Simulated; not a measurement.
# The band structure of WS₂

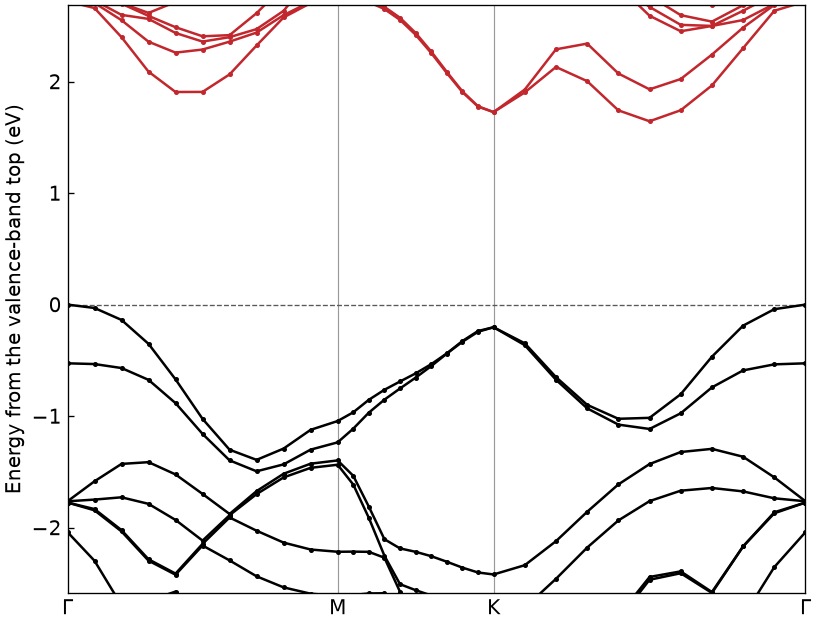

Two layers of WS₂, a = 3.157 Å in the plane. These bands were taken from a PBE calculation by the program (a plane-wave cutoff of 420 eV and 9 × 9 × 1 k-points). Dots are the computed points. Zero is the top of the valence band.

Along this path the valence-band top lies at Γ and the conduction-band bottom between Γ and K (about 50 % of the way from Γ). The gap between them is 1.64 eV and indirect; the smallest vertical gap is 1.93 eV, at K. PBE as a rule gives too small a gap, so the measured one is probably larger. Spin–orbit coupling is left out.

Measured cost: 9.5 s on 1 × NVIDIA H100 80GB HBM3 (shared by up to 6 runs) with 3 threads of AMD EPYC 7R13 (Zen 3), shared host (SCF and bands, PBE, WS2, 6 atoms, k-mesh 9×9×1, cutoff 420 eV).
